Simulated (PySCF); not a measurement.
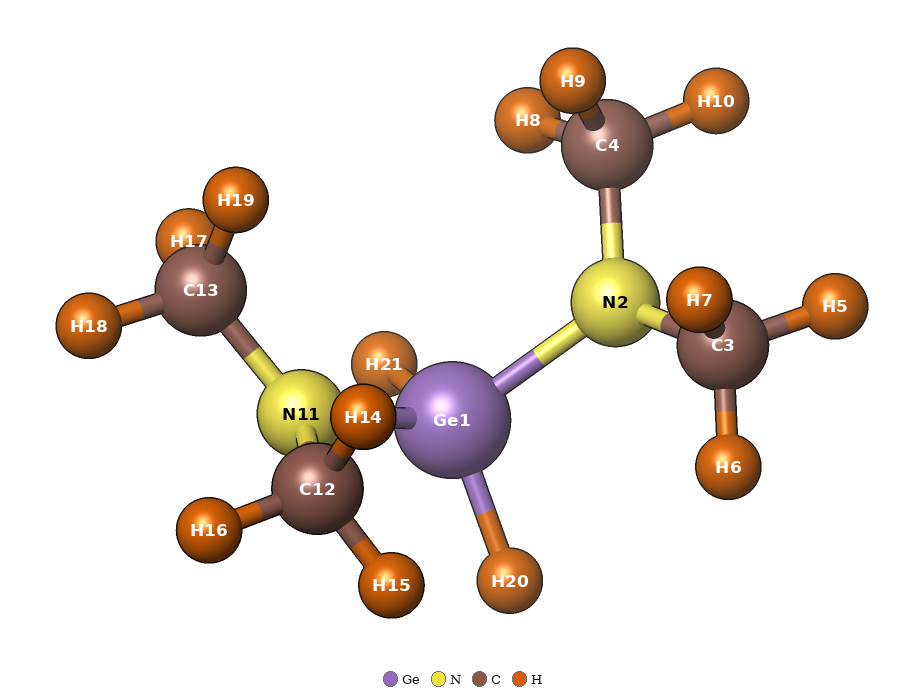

Computed geometry: PBE0-D3(BJ)/def2-SVP optimisation. No frequency run is at hand to confirm it as a minimum. Method: PBE/pcJ-1 (pcSseg-1 on Ge) indirect spin-spin coupling, non-relativistic, gas phase (PySCF 2.14.0). Isotopes: 13C, 1H, 15N.

Give the spin–spin coupling constants of these pairs, with the number of bonds between them: N2/C3, N11/C12, N11/C13, N2/H5, N2/H6, N2/H21, N2/H10, N2/H8, N2/H20, N11/H20, N11/H21, N11/H18.

```tsv
pair	bonds apart	J (Hz)
N2, C3	1	−5.1
N11, C12	1	−5.1
N11, C13	1	−5.2
N2, H5	2	−1.8
N2, H6	2	−1.9
N2, H21	2	−10.4
N2, H10	2	−1.7
N2, H8	2	−1.9
N2, H20	2	−10.4
N11, H20	2	−10.4
N11, H21	2	−10.4
N11, H18	2	−1.7
```

Timing: the PBE/pcJ-1 Ge:pcSseg-1 indirect spin-spin coupling run behind this (21 atoms in its input) took 50 s on 2 threads of AMD EPYC 7B13, with a peak memory of 2 GiB. The host was shared with other jobs.
